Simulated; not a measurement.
# Simulated STM of Ru(0001)-(2x1)-Li, fcc site

Aim: Tersoff-Hamann images and vacuum spectra of Ru(0001)-(2x1)-Li, fcc site.

Program: an electronic-structure code. Level of theory: plane-wave DFT, PBE, built-in PAW, in the first sound run; inputs show where later runs differ. Results are calculated unless marked as measured.

## 1. The structure

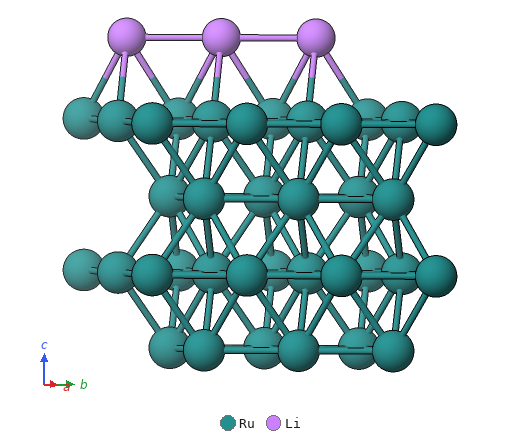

Start, viewed from the side, with the c axis up; ruthenium teal, lithium purple. 1×3×1 cells are drawn. Some periodic images of atoms are drawn too.

The cell holds 9 atoms: 8 Ru and 1 Li. Its edges and angles: a = 5.400 Å, b = 2.700 Å, c = 25.734 Å, α = 90.0°, β = 90.0°, γ = 60.0°. Vacuum lies along c.

## 2. Relaxation

The structure is relaxed first, because levels and dipoles at a surface follow the positions of the outer atoms.

Input file input.yaml:

```yaml
crystal:
  lattice:
    - [5.4, 0.0, 0.0]
    - [1.35, 2.3382685902, 0.0]
    - [0.0, 0.0, 25.7342308321]
  atoms:
    - { symbol: Ru, position: [0.33333333, 0.66666667, 0.330299361] }
    - { symbol: Ru, position: [0.83333333, 0.66666667, 0.330299361] }
    - { symbol: Ru, position: [0.0, 0.0, 0.4133949085] }
    - { symbol: Ru, position: [0.5, 0.0, 0.4133949085] }
    - { symbol: Ru, position: [0.33333333, 0.66666667, 0.496490456] }
    - { symbol: Ru, position: [0.83333333, 0.66666667, 0.496490456] }
    - { symbol: Ru, position: [0.0, 0.0, 0.5795860035] }
    - { symbol: Ru, position: [0.5, 0.0, 0.5795860035] }
    - { symbol: Li, position: [0.1666666667, 0.3333333333, 0.669700639] }
kpoints:
  mp_grid: { grid: [6, 12, 1] }
hamiltonian:
  xc: pbe
scf:
  occupations: { method: fermi_dirac, width: 0.1 }
  convergence: { dr2_threshold: 1.0e-08 }
efield:
  axis: 3
  dipole_correction: true
  ramp_position: 0.97
  ramp_width: 0.06
relax:
  f_tol: 0.015
  max_steps: 90
  constraints: [{ sites: [0, 1, 2, 3] }]
output:
  write_potential: true
  write_density: true
  volumetric_format: npy
```

Command:

```bash
$ dft run input.yaml --threads 4 --pin off --max-ram 6144MiB --backend cpu --events-out ev --progress --plain --runs-dir out
```

Numbers of over 12 decimals in the logs are rounded to 6 here.

Log:

```text
Engine: dft, aarch64-unknown-linux-gnu
Pseudopotentials: kind: paw
Pseudopotential: Ru, paw, valence charge 16, recommended cutoff 420 eV (normal), Ru.paw
Pseudopotential: Li, paw, valence charge 3, recommended cutoff 420 eV (normal), Li.paw
Functional definition: PBE
  parameter kappa = 0.804
  parameter beta = 0.066725
  exchange = pbe_x(kappa = kappa, mu = beta*pi^2/3)
  correlation = pbe_c(beta = beta)
Crystal: 9 atoms, lattice volume = 324.937 Å³
Basis set: ecut = 420 eV, 6337 PW (Γ), exchange–correlation on 80×40×360 points (8 copies of the dense FFT grid, shifted against one another)
Bands: 79, of which v1, the nominal top of the filled ones, is band 66 counted from 1 (65 counted from 0)
Symmetry: 2 space group operations
Space group: Pm (ITA 6), of the structure as read, at distance tolerance 6.9e-5 Å
k-points: 25 of 72 (time reversal used)
Non-local potential: Ru, projectors of the file, l = 0: 3, l = 1: 2, l = 2: 2, l = 3: 1
Non-local potential: Li, projectors of the file, l = 0: 3, l = 1: 2, l = 2: 1
PAW form: soft (Blöchl's): semilocal exchange-correlation on the pseudo side does not see the compensation charge
PAW one-centre angular grid: Ru, 590 points (default); XC on 64 Gauss nodes
PAW one-centre angular grid: Li, 110 points (default); XC on 64 Gauss nodes
Initial density: superposition of atomic densities (neutral atoms: chi_scale 0, normalization atom), corrected by the library's trained network
Initial wavefunctions: pseudopotential atomic-orbital guess
Functional: x = pbe(κ = 0.804, μ = 0.219515), c = pbe(β = 0.066725)
SCF iter   1: F=—  HF=-47231.040904 eV  |F-HF|=—  |Δ(HF+E_count)|=         —  Δρ=1.48e-2  dr2=1.96e1  ethr=1.77e-3  p=0.250 e·Å  D=1.39e-1 V/Å  ΔV_dip=-3.58 eV  dr2_dipole=1.08e1  V_vac-E_F(+/−)=1.30/4.88 eV  ⟨swp⟩=7.9  Hψ=8505  notcnv=0  defer=1
efield: sawtooth ramp at fractional position 0.9700 (set: `efield.ramp_position`, or a place that a band, a saddle search or an elastic batch's reference lends), width 0.0600; the density the first Hamiltonian is built on has a dipole p = 0.250 e·Å; the dipole correction subtracts the counter field D = 1.39e-1 V/Å, which shifts the + side's vacuum level by -3.58 eV against the − side's; the planar-averaged density in the ramp window peaks in size at 6.1e-6 e/Å³
preconditioner: auto → LDOS  [metal: Δε(μ)=0.020 eV  Ē_g=4.256 eV  σ=0.100 eV  W_gap=0.05  n_scr=54 (ndim 8)  ℏωp=16.6 eV  f_vac=0.571  D(μ)=10.23/eV (n_scr^D=62)  β→1.0]
SCF iter   2: F=—  HF=-47230.689485 eV  |F-HF|=—  |Δ(HF+E_count)|=   3.51e-1  Δρ=5.13e-3  dr2=2.91e-1  ethr=1.77e-3  p=0.204 e·Å  D=1.14e-1 V/Å  ΔV_dip=-2.92 eV  dr2_dipole=7.88e-2  V_vac-E_F(+/−)=2.11/5.03 eV  ⟨swp⟩=2.0  Hψ=2435  notcnv=0  defer=3
SCF iter   3: F=—  HF=-47230.683448 eV  |F-HF|=—  |Δ(HF+E_count)|=   6.04e-3  Δρ=2.54e-3  dr2=4.81e-2  ethr=2.22e-4  p=0.197 e·Å  D=1.10e-1 V/Å  ΔV_dip=-2.83 eV  dr2_dipole=1.68e-2  V_vac-E_F(+/−)=2.27/5.10 eV  ⟨swp⟩=2.1  Hψ=2624  notcnv=0  defer=3
SCF iter   4: F=—  HF=-47230.681110 eV  |F-HF|=—  |Δ(HF+E_count)|=   2.34e-3  Δρ=5.93e-4  dr2=5.15e-3  ethr=3.67e-5  p=0.192 e·Å  D=1.07e-1 V/Å  ΔV_dip=-2.75 eV  dr2_dipole=1.84e-3  V_vac-E_F(+/−)=2.34/5.09 eV  ⟨swp⟩=1.9  Hψ=2657  notcnv=0  defer=3
SCF iter   5: F=—  HF=-47230.681000 eV  |F-HF|=—  |Δ(HF+E_count)|=   1.10e-4  Δρ=2.41e-4  dr2=1.06e-3  ethr=3.93e-6  p=0.189 e·Å  D=1.05e-1 V/Å  ΔV_dip=-2.70 eV  dr2_dipole=1.82e-4  V_vac-E_F(+/−)=2.40/5.10 eV  ⟨swp⟩=2.3  Hψ=2845  notcnv=0  defer=3
SCF iter   6: F=—  HF=-47230.680961 eV  |F-HF|=—  |Δ(HF+E_count)|=   3.86e-5  Δρ=1.27e-4  dr2=2.19e-4  ethr=8.08e-7  p=0.186 e·Å  D=1.03e-1 V/Å  ΔV_dip=-2.66 eV  dr2_dipole=1.21e-6  V_vac-E_F(+/−)=2.44/5.10 eV  ⟨swp⟩=2.7  Hψ=3202  notcnv=0  defer=3
SCF iter   7: F=—  HF=-47230.680953 eV  |F-HF|=—  |Δ(HF+E_count)|=   8.15e-6  Δρ=5.17e-5  dr2=3.24e-5  ethr=1.67e-7  p=0.184 e·Å  D=1.02e-1 V/Å  ΔV_dip=-2.63 eV  dr2_dipole=2.82e-8  V_vac-E_F(+/−)=2.47/5.10 eV  ⟨swp⟩=2.6  Hψ=3062  notcnv=0  defer=3
SCF iter   8: F=—  HF=-47230.680853 eV  |F-HF|=—  |Δ(HF+E_count)|=   1.00e-4  Δρ=2.92e-5  dr2=7.57e-6  ethr=2.47e-8  p=0.183 e·Å  D=1.02e-1 V/Å  ΔV_dip=-2.62 eV  dr2_dipole=5.02e-7  V_vac-E_F(+/−)=2.49/5.10 eV  ⟨swp⟩=2.4  Hψ=3033  notcnv=0  defer=3
SCF iter   9: F=—  HF=-47230.680837 eV  |F-HF|=—  |Δ(HF+E_count)|=   1.60e-5  Δρ=1.02e-5  dr2=1.04e-6  ethr=5.78e-9  p=0.182 e·Å  D=1.01e-1 V/Å  ΔV_dip=-2.61 eV  dr2_dipole=2.84e-8  V_vac-E_F(+/−)=2.49/5.10 eV  ⟨swp⟩=2.4  Hψ=3068  notcnv=0  defer=2
SCF iter  10: F=—  HF=-47230.680838 eV  |F-HF|=—  |Δ(HF+E_count)|=   8.08e-7  Δρ=4.41e-6  dr2=1.28e-7  ethr=7.96e-10  p=0.182 e·Å  D=1.01e-1 V/Å  ΔV_dip=-2.61 eV  dr2_dipole=3.45e-10  V_vac-E_F(+/−)=2.50/5.10 eV  ⟨swp⟩=2.8  Hψ=3379  notcnv=0  defer=2
SCF iter  11: F=—  HF=-47230.680838 eV  |F-HF|=—  |Δ(HF+E_count)|=   1.13e-7  Δρ=1.48e-6  dr2=1.92e-8  ethr=9.75e-11  p=0.182 e·Å  D=1.01e-1 V/Å  ΔV_dip=-2.60 eV  dr2_dipole=4.42e-10  V_vac-E_F(+/−)=2.50/5.10 eV  ⟨swp⟩=2.9  Hψ=3765  notcnv=0  defer=2
SCF iter  12: F=-47230.680838 eV  HF=-47230.680838 eV  |F-HF|=5.34e-9  |Δ(HF+E_count)|=   3.95e-8  Δρ=7.47e-7  dr2=7.14e-9  ethr=7.63e-12  p=0.182 e·Å  D=1.01e-1 V/Å  ΔV_dip=-2.60 eV  dr2_dipole=1.56e-9  V_vac-E_F(+/−)=2.50/5.10 eV  ⟨swp⟩=10.2  Hψ=13873  notcnv=0
SCF 1 converged in 12 iterations: F = -47230.680838 eV  dr2 = 7.14e-9
  greatest PAW one-centre occupation: 1.000 electrons in one spin orbital (limit 2), on the Li atom at site 8 (counted from 0), in its partial waves of l = 0
relax step   1: F+E_penalty+E_count = -47230.68083789 eV  Δ(F+E_penalty+E_count) = +0.000e0 eV  max|allowed force component| = 5.126e-1 eV/Å  Δτ_max = 0.0000 Å  (12 SCF iters, accepted)
Initial density: handed on by an earlier stage of this run
Initial wavefunctions: those handed on with the density
iter 1 solved again at ethr=9.71e-4 eV; its pass at ethr=3.10e-3 eV (dr2=1.27e0 eV) is discarded
SCF iter   1: F=—  HF=-47230.778100 eV  |F-HF|=—  |Δ(HF+E_count)|=         —  Δρ=6.24e-3  dr2=1.45e0  ethr=9.71e-4  p=0.182 e·Å  D=1.01e-1 V/Å  ΔV_dip=-2.60 eV  dr2_dipole=3.63e-1  V_vac-E_F(+/−)=2.53/5.14 eV  ⟨swp⟩=1.0  Hψ=5854  notcnv=0  defer=3
[...]
SCF iter  10: F=-47230.750825 eV  HF=-47230.750825 eV  |F-HF|=9.46e-9  |Δ(HF+E_count)|=   1.95e-8  Δρ=5.23e-7  dr2=1.23e-9  ethr=7.63e-12  p=0.195 e·Å  D=1.09e-1 V/Å  ΔV_dip=-2.80 eV  dr2_dipole=2.00e-12  V_vac-E_F(+/−)=2.30/5.09 eV  ⟨swp⟩=10.1  Hψ=13752  notcnv=0
SCF 3 converged in 10 iterations: F = -47230.750825 eV  dr2 = 1.23e-9
relax step   3: F+E_penalty+E_count = -47230.75082522 eV  Δ(F+E_penalty+E_count) = -6.862e-3 eV  max|allowed force component| = 6.230e-2 eV/Å  Δτ_max = 0.0752 Å  (10 SCF iters, accepted)
[...]
relax step   4: F+E_penalty+E_count = -47230.75382137 eV  Δ(F+E_penalty+E_count) = -2.996e-3 eV  max|allowed force component| = 2.972e-2 eV/Å  Δτ_max = 0.0909 Å  (9 SCF iters, accepted)
[...]
relax step   5: F+E_penalty+E_count = -47230.75480409 eV  Δ(F+E_penalty+E_count) = -9.827e-4 eV  max|allowed force component| = 1.402e-2 eV/Å  Δτ_max = 0.0600 Å  (9 SCF iters, accepted)
[...]
relax step   6: F+E_penalty+E_count = -47230.75510144 eV  Δ(F+E_penalty+E_count) = -2.974e-4 eV  max|allowed force component| = 1.428e-2 eV/Å  Δτ_max = 0.0566 Å  (9 SCF iters, accepted)
SCF iter   1: F=—  HF=-47230.755297 eV  |F-HF|=—  |Δ(HF+E_count)|=         —  Δρ=2.65e-4  dr2=5.02e-4  ethr=4.12e-6  p=0.196 e·Å  D=1.09e-1 V/Å  ΔV_dip=-2.81 eV  dr2_dipole=1.33e-5  V_vac-E_F(+/−)=2.29/5.09 eV  ⟨swp⟩=2.5  Hψ=3474  notcnv=0  defer=3
efield: sawtooth ramp at fractional position 0.9700 (set: `efield.ramp_position`, or a place that a band, a saddle search or an elastic batch's reference lends), width 0.0600; the density the first Hamiltonian is built on has a dipole p = 0.196 e·Å; the dipole correction subtracts the counter field D = 1.09e-1 V/Å, which shifts the + side's vacuum level by -2.81 eV against the − side's; the planar-averaged density in the ramp window peaks in size at 2.8e-6 e/Å³
preconditioner: auto → LDOS  [metal: Δε(μ)=0.011 eV  Ē_g=4.400 eV  σ=0.100 eV  W_gap=0.03  n_scr=54 (ndim 8)  ℏωp=16.6 eV  f_vac=0.575  D(μ)=9.86/eV (n_scr^D=54)  β→1.0]
SCF iter   2: F=—  HF=-47230.755255 eV  |F-HF|=—  |Δ(HF+E_count)|=   4.20e-5  Δρ=1.41e-4  dr2=9.34e-5  ethr=3.83e-7  p=0.196 e·Å  D=1.09e-1 V/Å  ΔV_dip=-2.81 eV  dr2_dipole=8.23e-6  V_vac-E_F(+/−)=2.28/5.09 eV  ⟨swp⟩=2.2  Hψ=3169  notcnv=0  defer=3
SCF iter   3: F=—  HF=-47230.755161 eV  |F-HF|=—  |Δ(HF+E_count)|=   9.43e-5  Δρ=6.19e-5  dr2=2.55e-5  ethr=7.13e-8  p=0.196 e·Å  D=1.09e-1 V/Å  ΔV_dip=-2.81 eV  dr2_dipole=7.46e-7  V_vac-E_F(+/−)=2.29/5.09 eV  ⟨swp⟩=3.0  Hψ=3623  notcnv=0  defer=3
SCF iter   4: F=—  HF=-47230.755154 eV  |F-HF|=—  |Δ(HF+E_count)|=   7.07e-6  Δρ=1.92e-5  dr2=1.70e-6  ethr=1.95e-8  p=0.196 e·Å  D=1.09e-1 V/Å  ΔV_dip=-2.81 eV  dr2_dipole=8.32e-8  V_vac-E_F(+/−)=2.29/5.09 eV  ⟨swp⟩=2.7  Hψ=3167  notcnv=0  defer=3
SCF iter   5: F=—  HF=-47230.755137 eV  |F-HF|=—  |Δ(HF+E_count)|=   1.72e-5  Δρ=4.97e-6  dr2=1.65e-7  ethr=1.30e-9  p=0.196 e·Å  D=1.09e-1 V/Å  ΔV_dip=-2.81 eV  dr2_dipole=7.70e-9  V_vac-E_F(+/−)=2.29/5.09 eV  ⟨swp⟩=3.1  Hψ=3891  notcnv=0  defer=3
SCF iter   6: F=—  HF=-47230.755137 eV  |F-HF|=—  |Δ(HF+E_count)|=   2.11e-7  Δρ=2.24e-6  dr2=3.41e-8  ethr=1.26e-10  p=0.196 e·Å  D=1.09e-1 V/Å  ΔV_dip=-2.81 eV  dr2_dipole=2.04e-12  V_vac-E_F(+/−)=2.29/5.09 eV  ⟨swp⟩=2.7  Hψ=3281  notcnv=0  defer=3
SCF iter   7: F=-47230.755137 eV  HF=-47230.755137 eV  |F-HF|=1.02e-8  |Δ(HF+E_count)|=   4.85e-8  Δρ=1.00e-6  dr2=7.63e-9  ethr=7.63e-12  p=0.196 e·Å  D=1.09e-1 V/Å  ΔV_dip=-2.81 eV  dr2_dipole=2.65e-10  V_vac-E_F(+/−)=2.29/5.09 eV  ⟨swp⟩=10.8  Hψ=14468  notcnv=0
SCF 7 converged in 7 iterations: F = -47230.755137 eV  dr2 = 7.63e-9
relax step   7: F+E_penalty+E_count = -47230.75513705 eV  Δ(F+E_penalty+E_count) = -3.561e-5 eV  max|allowed force component| = 8.862e-3 eV/Å  Δτ_max = 0.0165 Å  (7 SCF iters, accepted)
NSCF: frozen V_eff on 25 k-points
the band table was solved once a step of the walk had ended and its energy, with any forces and stress, was formed, with the checks that follow a solve (8525 applications of the Hamiltonian). They found nothing against the state; the energy, forces and stress were not computed again (output.eigenvalues in the input reference)
WARN: The output density's exchange-correlation potential varies sharply where the density is thin. Do not read a vacuum level from v_tot or v_xc, or from such a field of the output density. On a cell that repeats whose density bears no net charge and no dipole along the vacuum's axis use v_es (v_loc + v_h of the components); under efield.dipole_correction with no amplitude use v_es + v_field, which holds any externa [...]
SCF converged after 7 iterations
Free energy (F): -47230.755137 eV
Harris-Foulkes:  -47230.755137 eV  (|F-HF|=1.02e-8)
Internal energy: -47230.431926 eV  (E = F + TS)
E sigma→0 (E₀):  -47230.593532 eV
Entropy (-TS):   -0.323211 eV (-35.912 meV/atom)
Fermi energy:    5.742289 eV
Dipole field:    D = 0.109163 V/Å  (p = 0.196026 e·Å, saw-weighted, corrected)
Work function:   Φ+ = 2.2849 eV   Φ− = 5.0942 eV
Levels:          The Fermi level and band energies are counted from a zero that moves with the ramp; work functions are not
--- Per-component energies (eV) ---
  E_band       = -2756.257255
  E_kinetic    = 4129.935883
  E_local      = -241936.639064  (includes V_loc(G=0)·N_el)
  E_nonlocal   = 2714.449523
  E_hartree    = 118014.665391
  E_xc         = -1529.937537
  E_vxc        = -1920.481645  (∫ρ·V_xc dr)
  E_paw        = -27707.932898  (= ΣΔE_a)
  E_vpaw       = -1787.773556  (= ΣTr[D̂ρ^β])
  E_aug_tail   = -0.001537  (compensation charges beyond the density's cutoff)
  E_efield     = 0.010699  (sawtooth field / dipole correction)
  E_vefield    = 14.932508  (∫n·V_field dr)
  E_ewald      = 99085.017614
  E_smearing   = -0.323211  (= −TS)
  E_closure    = 0.000000  (closes the sum)
  Σ components = -47230.755137   (vs F -47230.755137, Δ=0.00e0)
--- Forces (eV/Å), atoms counted from 1 ---
  atom   1  Ru     0.01378020    -0.00795600     0.39338330
  atom   2  Ru    -0.01481809     0.00855523     0.40274836
  atom   3  Ru     0.05849439    -0.03377175    -0.39523073
  atom   4  Ru    -0.05991236     0.03459042    -0.39817664
  atom   5  Ru    -0.00061537     0.00035529     0.00301364
  atom   6  Ru     0.00193320    -0.00111614    -0.00222366
  atom   7  Ru     0.00886182    -0.00511637     0.00024151
  atom   8  Ru    -0.00760144     0.00438869    -0.00364349
  atom   9  Li    -0.00010018     0.00005784    -0.00012768
  max |Σ_I F_I| component: 2.22e-5 eV/Å
--- Band table (eV; the first three rows and the last of 25) ---
  k-point 0: bands = [... 62 lower, 4.9316, 5.7503, 5.8861, 5.9169, 5.9184, 6.1168, 6.6290, 6.7167, ... 9 higher]
  k-point 1: bands = [... 62 lower, 4.8692, 5.3120, 5.5284, 5.7449, 5.8559, 5.9319, 6.2308, 6.3258, ... 9 higher]
  k-point 2: bands = [... 62 lower, 4.5364, 4.7702, 4.9758, 5.2048, 5.4036, 5.7552, 5.9875, 6.1339, ... 9 higher]
  k-point 24: bands = [... 62 lower, 5.1299, 5.4312, 5.7095, 5.9227, 5.9934, 6.6174, 6.6958, 7.1386, ... 9 higher]
--- Relaxed structure (7 steps of the walk, 7 accepted, 0 SCFs on fresh bases) ---
  F+E_penalty+E_count = -47230.75513705 eV   max|allowed force component| = 8.862e-3 eV/Å
  atoms:
    - { symbol: Ru, position: [0.333333, 0.66666667, 0.330299361] }
    - { symbol: Ru, position: [0.83333333, 0.66666667, 0.330299361] }
    - { symbol: Ru, position: [0.0, 0.0, 0.413395] }
    - { symbol: Ru, position: [0.5, 0, 0.413395] }
    - { symbol: Ru, position: [0.334275, 0.665725, 0.497318] }
    - { symbol: Ru, position: [0.832226, 0.667774, 0.496279] }
    - { symbol: Ru, position: [-0.00336249, 0.00336249, 0.577565] }
    - { symbol: Ru, position: [0.502569, -0.00256889, 0.579481] }
    - { symbol: Li, position: [0.096368, 0.403632, 0.661200] }
```

Wall time 2.2 min (4 threads of Arm Neoverse V1, shared host); peak memory 1.1 GiB; 8.5 min of CPU time.

Relaxation path:

```tsv
step	energy less that of the first step (eV)	largest force component (eV/Å)
1	0.0000	0.5126
2	-0.0631	0.1517
3	-0.0700	0.0623
4	-0.0730	0.0297
5	-0.0740	0.0140
6	-0.0743	0.0143
7	-0.0743	0.0089
```

Forces are held to the 2 operations that the run works with; a distortion that breaks them can't arise in this run.

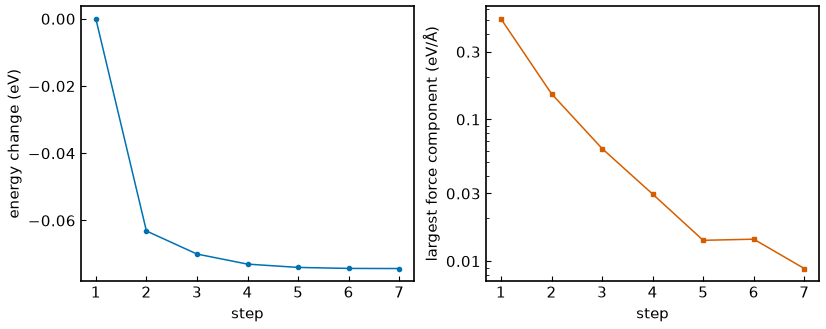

Energy and largest force along the relaxation.

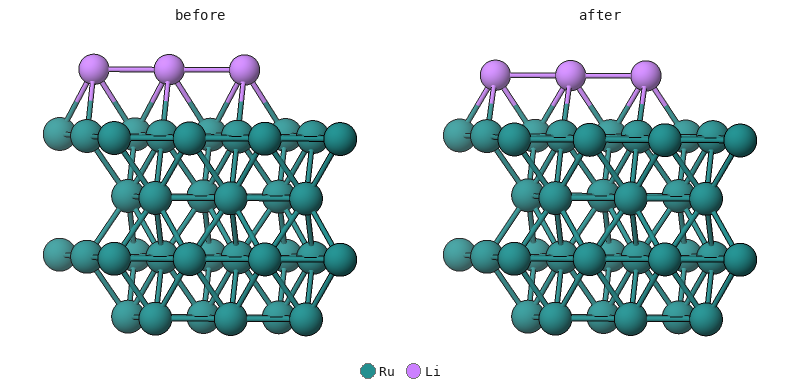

Before and after, at one scale.

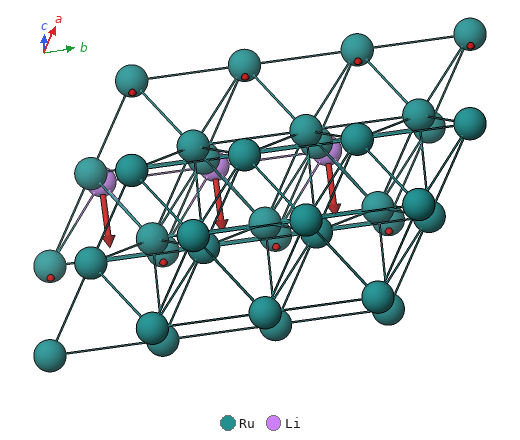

Displacements in the relaxation, exaggerated; the longest in the cell stands for 0.39 Å. 1×3×1 cells are drawn. Some periodic images of atoms are drawn too.

The atoms that moved most (Å):

```tsv
atom	dx	dy	dz	length
Li9	-0.285	0.164	-0.219	0.395
Ru7	-0.014	0.008	-0.052	0.054
Ru5	0.004	-0.002	0.021	0.022
Ru8	0.010	-0.006	-0.003	0.012
Ru6	-0.004	0.003	-0.005	0.008
```

This step gave:

```
energy at zero smearing        : -47230.5935 eV
work function, upper face      : 2.285 eV
work function, lower face      : 5.094 eV
dipole along the normal        : 0.1960 e·Å
step between the vacuum levels : -2.809 eV
```

The relaxation took 7 steps and lowered the energy by 0.074 eV; the largest force on the free atoms ends at 0.0089 eV/Å.

The work function of the upper face is 2.28 eV.

[end of part 1 of 3]

[Logs are printed without paths, hosts, clocks, repeated set-up lines and the standing remarks that a program may print on its own settings, such as how far it seeks lower states.]

[Hosts, paths, dates, database ids (printed as entryN), source tags and the programs' standing remarks are cut or masked in the printed files.]
